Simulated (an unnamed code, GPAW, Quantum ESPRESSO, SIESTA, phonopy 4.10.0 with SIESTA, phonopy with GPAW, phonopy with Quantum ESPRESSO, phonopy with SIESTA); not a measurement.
# TlGeH3 (Pm-3m): frozen phonons in the unit cell, part 3 of 3

Wanted: relaxed cell and Γ modes of TlGeH3 (Pm-3m), from more than one program.

Quantum ESPRESSO 7.5; DFT LDA, scalar-relativistic, plane waves, PseudoDojo norm-conserving pseudopotentials (first level; the others are named where they enter).

So far, highest optical zone-centre mode (no LO-TO term) (cm⁻¹): step 5 (from forces to phonons, Quantum ESPRESSO LDA (own cell)) 584; step 8 (from forces to phonons, GPAW LDA (own cell)) 569.

The structure was built from a prototype and need not be the compound's stable phase.

## 11. From forces to phonons, SIESTA LDA SZP

Level of this step: DFT LDA, numerical atomic orbitals (SZP), PseudoDojo norm-conserving pseudopotentials converted to PSML (phonopy 4.10.0 with SIESTA).

Contents of phonons.py:

```python
import numpy as np
import phonopy

ph = phonopy.load('phonopy_disp.yaml', produce_fc=False, is_nac=False)
f = np.load('forces.npy')
ph.forces = f - f.mean(axis=1, keepdims=True)
ph.produce_force_constants()
ph.symmetrize_force_constants()
ph.run_qpoints([[0, 0, 0]])
print('THz', np.round(ph.qpoints.frequencies[0], 3))
ph.set_irreps([0, 0, 0], degeneracy_tolerance=0.05)
ph.show_irreps()
```

Command:

```console
$ python phonons.py
```

Output:

```text
THz [-28.43  -28.43  -28.43    0.      0.      0.      2.994   2.994   2.994
  13.525  13.525  13.525  13.711  13.711  13.711]

-------------------------------
  Irreducible representations
-------------------------------
q-point: [0. 0. 0.]
Point group: m-3m
Point group at q-point: m-3m

Original rotation matrices:

     1         2         3         4         5         6
 --------  --------  --------  --------  --------  --------
  1  0  0  -1  0  0   0 -1  0   0  1  0  -1  0  0   1  0  0
  0  1  0   0 -1  0   1  0  0  -1  0  0   0 -1  0   0  1  0
  0  0  1   0  0 -1   0  0  1   0  0 -1   0  0  1   0  0 -1

     7         8         9        10        11        12
 --------  --------  --------  --------  --------  --------
[...]
13        14        15        16        17        18
 --------  --------  --------  --------  --------  --------
[...]
37        38        39        40        41        42
[...]
43        44        45        46        47        48
[...]
Transformation matrix:

 1.000  0.000  0.000
[...]
C2        sgd       C3        S6        C4        S4
[...]
C3        S6        C2        sgd       C3        S6
[...]
C4        S4        C3        S6        C4        S4
[...]
C3        S6        C2        sgd       C3        S6
 --------  --------  --------  --------  --------  --------
[...]
C2        sgd       C3        S6        C4        S4
 --------  --------  --------  --------  --------  --------
[...]
0  0 -1   0  0  1   0  0 -1   0  0  1   0  0 -1   0  0  1
  0 -1  0   0  1  0  -1  0  0   1  0  0   0  1  0   0 -1  0

Character table:

  1 ( -28.430): T1u
    ( 3,   0.0) ( 3, 180.0) ( 1,   0.0) ( 1, 180.0) ( 1, 180.0) ( 1,   0.0)
    ( 1,   0.0) ( 1, 180.0) ( 1, 180.0) ( 1,   0.0) ( 1, 180.0) ( 1,   0.0)
    ( 1, 180.0) ( 1,   0.0) ( 1, 180.0) ( 1,   0.0) ( 0,   0.0) ( 0,   0.0)
[...]
4 (  -0.000): T1u
[...]
7 (   2.994): T1u
[...]
10 (  13.525): T2u
[...]
13 (  13.711): T1u
[...]
( 0,   0.0) ( 0,   0.0) ( 1, 180.0) ( 1,   0.0) ( 0,   0.0) ( 0,   0.0)
    ( 1, 180.0) ( 1,   0.0) ( 0,   0.0) ( 0,   0.0) ( 1,   0.0) ( 1, 180.0)
```

Worked out from the results:

| Item | Value |
| --- | --- |
| highest optical zone-centre mode (no LO-TO term) | 457.4 cm⁻¹ |
| lowest optical zone-centre mode | -948.3 cm⁻¹ |

No LO-TO term; unit eigenvectors of the mass-weighted matrix. The modes at Γ (shares of kinetic energy by element, %) (negative means imaginary):

```csv
mode,frequency (cm⁻¹),symmetry,Tl %,Ge %,H %
1,-948.3,T1u,0,1,99
2,-948.3,T1u,0,1,99
3,-948.3,T1u,0,1,99
4,0.0,T1u,73,26,1
5,0.0,T1u,73,26,1
6,0.0,T1u,73,26,1
7,99.9,T1u,27,71,2
8,99.9,T1u,27,71,2
9,99.9,T1u,27,71,2
10,451.1,T2u,0,0,100
11,451.1,T2u,0,0,100
12,451.1,T2u,0,0,100
13,457.4,T1u,0,2,98
14,457.4,T1u,0,2,98
15,457.4,T1u,0,2,98
```

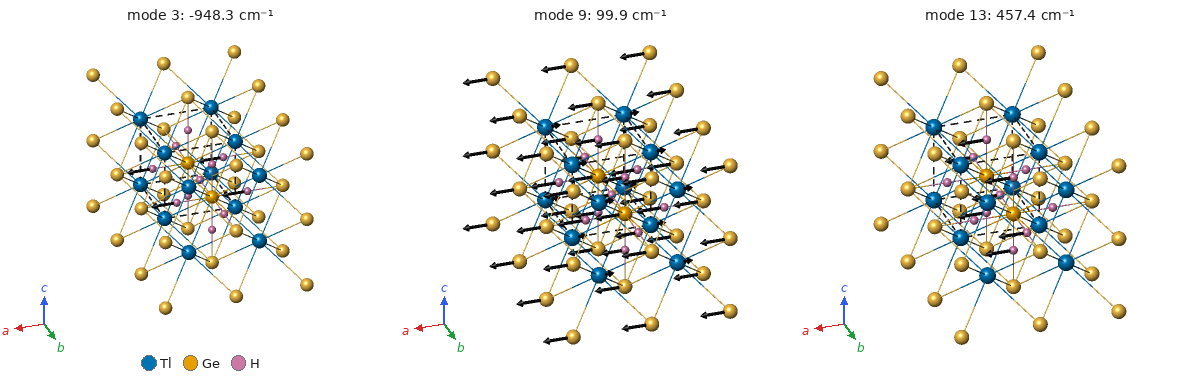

Displacement patterns of modes 3, 9 and 13 at Γ; arrows are exaggerated. 1×2×1 cells are drawn. Some periodic images of atoms are drawn too.

The highest optical mode goes from 584 cm⁻¹ in the first level to 457 cm⁻¹ in the same cell.

## 12. Side by side: Quantum ESPRESSO LDA PseudoDojo 70 (own cell) and SIESTA LDA SZP

Numbers from this step:

* root-mean-square difference: 91.07 cm⁻¹
* largest difference: 133.2 cm⁻¹

Optical modes, paired by symmetry label. Frequencies side by side, by row:

```
q (reciprocal lattice)  mode  Quantum ESPRESSO LDA PseudoDojo 70 (own cell) (cm⁻¹)  SIESTA LDA SZP (cm⁻¹)
                 0 0 0     1                                                 -1015                 -948.3
                 0 0 0     2                                                 -1015                 -948.3
                 0 0 0     3                                                 -1015                 -948.3
                 0 0 0     7                                                 96.09                  99.87
                 0 0 0     8                                                 96.09                  99.87
                 0 0 0     9                                                 96.09                  99.87
                 0 0 0    10                                                 562.3                  457.4
                 0 0 0    11                                                 562.3                  457.4
                 0 0 0    12                                                 562.3                  457.4
                 0 0 0    13                                                 584.4                  451.1
                 0 0 0    14                                                 584.4                  451.1
                 0 0 0    15                                                 584.4                  451.1
```

The largest difference on the solved modes is 133.2 cm⁻¹, 13 % of the first level's largest frequency in size, on a mode that goes from 584 to 451 cm⁻¹.

## 13. All levels side by side

Results are set side by side.

Optical modes at the zone centre, no LO-TO term. Levels:

```
                                        level  volume (Å³/atom)  highest (cm⁻¹)  median (cm⁻¹)  lowest optical (cm⁻¹)  imaginary modes
Quantum ESPRESSO LDA PseudoDojo 70 (own cell)             11.77           584.4          329.2                  -1014                3
                      GPAW LDA 650 (own cell)              11.8           569.1          321.8                   -969                3
                               SIESTA LDA SZP             11.77           457.4          275.5                 -948.3                3
```

The highest mode spans 457.4 to 584.4 cm⁻¹ over the rows.

## 14. Summary of results

| Item | Value |
| --- | --- |
| space group after relaxation | Pm-3m |
| highest and lowest optical mode, Quantum ESPRESSO LDA PseudoDojo 70 (own cell) | 584 and -1014 cm⁻¹ |
| highest and lowest optical mode, GPAW LDA 650 (own cell) | 569 and -969 cm⁻¹ |
| highest and lowest optical mode, SIESTA LDA SZP | 457 and -948 cm⁻¹ |
| highest optical zone-centre mode (no LO-TO term) (first level) | 584.4 cm⁻¹ |

With Quantum ESPRESSO LDA the optical modes of TlGeH3 at the zone centre run from 1015i to 584 cm⁻¹, so the structure is a saddle point at this level. In the first level's cell, SIESTA LDA SZP misses Quantum ESPRESSO LDA PseudoDojo 70 by 9.0 % of its largest frequency in size (root mean square). Each in its own relaxed cell, GPAW LDA 650 misses Quantum ESPRESSO LDA PseudoDojo 70 by 2.4 % of its largest frequency in size (root mean square). GPAW LDA 650 (own cell) and SIESTA LDA SZP stand 7.5 % apart by the same measure. Imaginary modes count as negative numbers here; near zero a small change of the force constants moves a frequency far, so these shares overstate differences in soft modes and another measure could rank the levels otherwise. The levels ran on unlike k meshes (10×10×10 and 8×8×8), which enters the differences in a metal. Every level has imaginary modes at the zone centre, so this structure is a saddle point. These are harmonic frequencies at zero temperature: anharmonic shifts and linewidths and thermal expansion are left out. Spin-orbit coupling is left out, which can matter for the heavy elements here. In a metal the frequencies hang on the k mesh and the smearing, most of all near Kohn anomalies. The unnamed code's run uses PAW files made for PBE under another functional. The structure is a hypothetical one, built on a prototype. The electrons are smeared by 0.1 eV in the forces, which acts like an electron temperature; in a metal or semimetal, modes can move by several per cent with it and with the k mesh.

Wall times in the study that this comes from, which may hold more runs than are used here (LDA, TlGeH3, 5 atoms), on shared hosts:

| program | run | k-mesh | cutoff | basis | supercell | hardware | wall time |
| --- | --- | --- | --- | --- | --- | --- | --- |
| unnamed code | SCF | 4×4×4 | 420 eV | – | – | 4 threads of Arm Neoverse V2 | 0.48 s |

[Host names and launcher messages were left out of these logs when they were recorded.]

[Logs are printed without paths, hosts, clocks, repeated set-up lines and the standing remarks that a program may print on its own settings, such as how far it seeks lower states.]

[Hosts, paths, dates, database ids (printed as entryN), source tags and the programs' standing remarks are cut or masked in the printed files.]
